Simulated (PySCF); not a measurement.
Spin–spin coupling calculation of C2H5O3S (charge −1)

- system: C2H5O3S, charge −1
- method: wB97X/MINI indirect spin-spin coupling, non-relativistic, gas phase (PySCF 2.14.0)

The geometry comes from this level: GFN2-xTB. Figures and captions count atoms from 1; the log counts them from 0 in places.

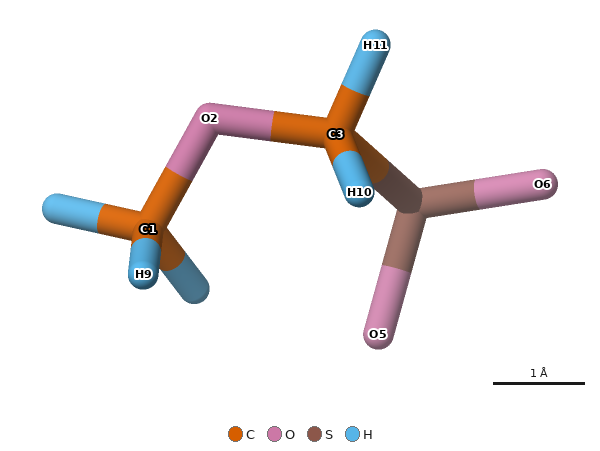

Figure 1. The structure as given in the input (stick view, seen at a tilt; atoms are numbered from 1 in the order of the input). Bond lengths as drawn: C–H 1.09 to 1.10 Å, C–O 1.41 to 1.42 Å, C–S 1.95 Å and O–S 1.49 to 1.50 Å.

**Input file**
```
{"job": {"kind": "j", "xc": "wB97X", "basis": "MINI"}, "charge": -1, "multiplicity": 1}
C      1.476595     0.543077     0.107290
O      1.004082    -0.779484     0.213823
C     -0.399403    -0.825912     0.388811
S     -1.448922    -0.160570    -1.112119
O     -1.277931     1.320785    -0.982083
O     -2.797990    -0.614600    -0.669743
H      0.838745     1.134062    -0.554549
H      2.491489     0.490861    -0.290426
H      1.499313     1.026446     1.096159
H     -0.713589    -0.255717     1.272775
H     -0.666966    -1.876277     0.504099
```

The first line tells a small driver script what to run in PySCF; the rest is the geometry in Å.

Run on 1 CPU thread, shared host.

Run as:
```bash
OMP_NUM_THREADS=1 python <driver script> task.json out
```

**What the program printed**
```
coarse grid: 10160 points
cycle   1  E = -698.1758812389  dE =  1.434e+00  |g| = 7.995e-01  |ddm| = 5.165e+00
cycle   2  E = -698.2751589172  dE = -9.928e-02  |g| = 7.627e-01  |ddm| = 3.534e+00
cycle   3  E = -698.4783921531  dE = -2.032e-01  |g| = 7.428e-02  |ddm| = 1.746e+00
cycle   4  E = -698.4806313850  dE = -2.239e-03  |g| = 3.061e-02  |ddm| = 2.179e-01
cycle   5  E = -698.4809721232  dE = -3.407e-04  |g| = 1.371e-02  |ddm| = 7.797e-02
cycle   6  E = -698.4810399242  dE = -6.780e-05  |g| = 3.854e-03  |ddm| = 3.074e-02
cycle   7  E = -698.4810474930  dE = -7.569e-06  |g| = 9.564e-04  |ddm| = 1.140e-02
final grid: 94648 points
cycle   8  E = -698.5114781166  dE = -1.412e-05  |g| = 1.633e-03  |ddm| = 1.524e-02
cycle   9  E = -698.5114794721  dE = -1.356e-06  |g| = 9.710e-04  |ddm| = 5.813e-03
cycle  10  E = -698.5114798532  dE = -3.810e-07  |g| = 4.310e-04  |ddm| = 2.760e-03
cycle  11  E = -698.5114799467  dE = -9.350e-08  |g| = 2.096e-04  |ddm| = 1.404e-03
cycle  12  E = -698.5114799687  dE = -2.208e-08  |g| = 5.386e-05  |ddm| = 6.671e-04
cycle  13  E = -698.5114799701  dE = -1.364e-09  |g| = 1.489e-05  |ddm| = 1.526e-04
cycle  14  E = -698.5114799703  dE = -1.935e-10  |g| = 4.841e-06  |ddm| = 7.100e-05
```

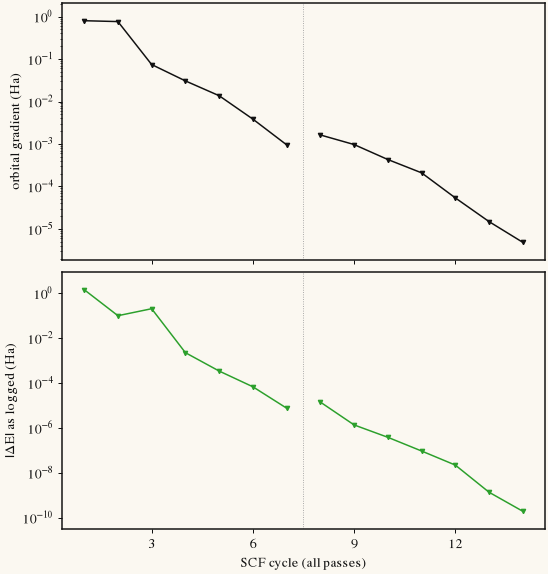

Figure 2. Convergence of the self-consistent field: orbital gradient and size of the energy change against the SCF cycle. The dotted line marks the change from a coarse to the final integration grid. The first 7 cycles use a coarse grid, the final grid takes over at cycle 8, and the field converges after 14 cycles in all.

```
converged SCF energy = -698.5114799703

Indirect spin-spin couplings (Hz)
  i      j    bonds     total        FC       PSO       DSO        SD
  0 C    1 O    1     22.706    21.745     1.109    -0.148         -
  0 C    2 C    2     -1.297    -1.207    -0.086    -0.004         -
  0 C    3 S    3     -0.176    -0.207     0.027     0.005         -
  0 C    4 O    4     -2.589    -2.480    -0.080    -0.028         -
  0 C    5 O    4     -0.182    -0.115    -0.115     0.048         -
  0 C    6 H    1     71.204    70.117    -0.067     1.154         -
  0 C    7 H    1     68.669    67.653    -0.025     1.041         -
  0 C    8 H    1     67.162    66.225    -0.126     1.063         -
  0 C    9 H    3      0.876     0.809    -0.001     0.068         -
  0 C   10 H    3      5.266     5.800     0.022    -0.557         -
  1 O    2 C    1     18.459    18.363     0.266    -0.169         -
  1 O    6 H    2     -2.046    -1.666    -0.391     0.012         -
  1 O    7 H    2     -7.549    -6.533    -1.033     0.018         -
  1 O    8 H    2     -2.876    -1.970    -0.960     0.055         -
  1 O    9 H    2     -1.201    -0.750    -0.469     0.018         -
  1 O   10 H    2     -9.505    -8.620    -0.849    -0.036         -
  2 C    3 S    1    -55.123   -54.911    -0.270     0.059         -
  2 C    4 O    2     -3.640    -3.228    -0.409    -0.003         -
  2 C    5 O    2     -3.314    -4.468     1.164    -0.010         -
  2 C    6 H    3     -0.075    -0.273    -0.041     0.239         -
  2 C    7 H    3      4.526     5.034    -0.000    -0.507         -
  2 C    8 H    3     -0.622    -0.581    -0.015    -0.026         -
  2 C    9 H    1     65.945    65.134    -0.639     1.449         -
  2 C   10 H    1     73.580    72.690    -0.519     1.409         -
  3 S    6 H    4     -0.703    -0.781    -0.029     0.107         -
  3 S    8 H    4     -0.375    -0.349     0.018    -0.044         -
  3 S    9 H    2      2.884     2.896    -0.047     0.035         -
  3 S   10 H    2      3.184     3.090     0.057     0.037         -
  4 O    6 H    5      1.599     1.634     0.380    -0.415         -
  4 O    9 H    3     -0.061     0.538    -0.522    -0.077         -
  4 O   10 H    3      0.608     0.694    -0.369     0.284         -
  5 O    9 H    3      0.046     0.256    -0.177    -0.033         -
  5 O   10 H    3      0.179     0.398    -0.135    -0.083         -
  6 H    7 H    2     -7.459    -6.405     0.546    -1.600         -
  6 H    8 H    2     -6.732    -5.914     0.486    -1.304         -
  6 H    9 H    4      0.458     0.084     0.008     0.366         -
  6 H   10 H    4     -1.607    -0.174     0.285    -1.718         -
  7 H    8 H    2     -7.307    -6.097     0.613    -1.823         -
  7 H    9 H    4     -1.703    -0.323     0.364    -1.744         -
  7 H   10 H    4     -1.354     0.236     0.287    -1.877         -
  8 H    9 H    4      2.157     1.051    -0.214     1.320         -
  8 H   10 H    4     -1.527    -0.229     0.272    -1.571         -
  9 H   10 H    2     -6.355    -5.850     0.567    -1.072         -
```

**Results in brief**

| quantity | value |
| --- | --- |
| outcome | converged |
| total energy | −698.511480 hartree |
| HOMO | −1.04 eV |
| LUMO | 9.62 eV |
| wall time | 2.9 s |
| peak memory | 0.39 GiB |

Settings chosen away from the usual ones: wB97X/MINI.

Hardware used: one thread of Arm Neoverse V2. The machine was shared with other jobs.
